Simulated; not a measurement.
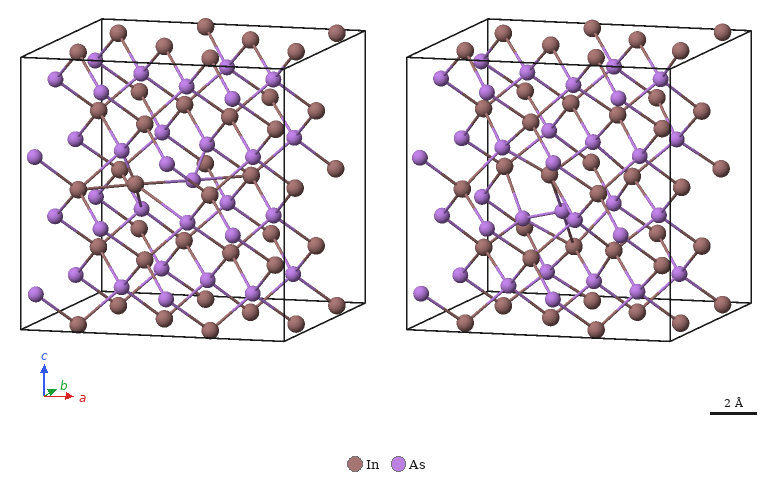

Two geometries of a defect cell of composition In32As33, drawn at one scale. One is the start of a relaxation, the other its converged end. A ball-and-stick model of the cell of the calculation (origin shifted), seen slightly off an axis.

Theory: DFT, PBEsol, PAW, plane waves. (plane-wave cutoff 420 eV; k-point mesh 1 × 1 × 1; mesh shifted by (0.25, 0.25, 0.25); collinear spin; atoms relaxed in a fixed cell; force threshold 0.03 eV/Å; at most 80 steps)

Which one is relaxed?

Answer. The right one is the relaxed one. Over 22 geometry steps the energy falls by 18.105 eV per cell of the calculation. The largest force component goes from 38 to 0.017 eV/Å. An As atom moves most: 1.64 Å along [−1 0 −2]. By element the largest moves are As 1.64 Å, In 1.31 Å. The lattice vectors keep their values. Among the contacts that change: As–As 1.698 → 3.391 Å, In–In 2.885 → 4.186 Å, As–In 3.883 → 2.679 Å, As–In 2.963 → 4.119 Å. New bonds form, among them: As–As (2.95 → 2.39 Å), As–In (3.76 → 2.91 Å), As–In (3.88 → 2.68 Å). Bonds break, among them: As–As (1.70 → 3.39 Å), As–In (2.96 → 4.12 Å). Among the angles between lasting bonds that change: In–As–In 78.5° → 108.0°, In–As–In 122.4° → 93.0°, As–In–As 110.3° → 86.9°. Cost: 80 s on 1 × NVIDIA GB300 Max-Q with 8 threads of Arm Neoverse-V2, peak memory 2.7 GiB.
